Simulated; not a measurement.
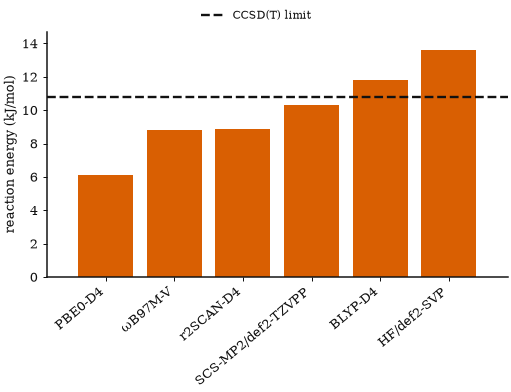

Electronic reaction energy of BSiH₃OCl₂ ([SiH3]OB(Cl)Cl) + NH₃ (N) → BNH₂Cl₂ (NB(Cl)Cl) + SiH₄O (O[SiH3]) (SMILES in brackets) at several levels (functionals in def2-TZVPP unless a basis is named), isolated molecules at PBE0-D4 triple-zeta geometries, minima by their frequencies, no zero-point or thermal terms. The line is frozen-core CCSD(T) at the basis limit (MP2 extrapolated from triple and quadruple zeta, plus CCSD(T) less MP2 in a smaller set). The distance of SCS-MP2/def2-TZVPP and HF/def2-SVP to the limit includes basis error.

What range do the values span, the line included?

From 6.1 kJ/mol (PBE0-D4) to 13.6 kJ/mol (HF/def2-SVP).

Which level comes closest to the line (CCSD(T) limit), and which misses most?

Closest SCS-MP2/def2-TZVPP (10.3 kJ/mol), against 10.8 kJ/mol; farthest PBE0-D4 (6.1 kJ/mol).

Note: one conformer of each flexible molecule.
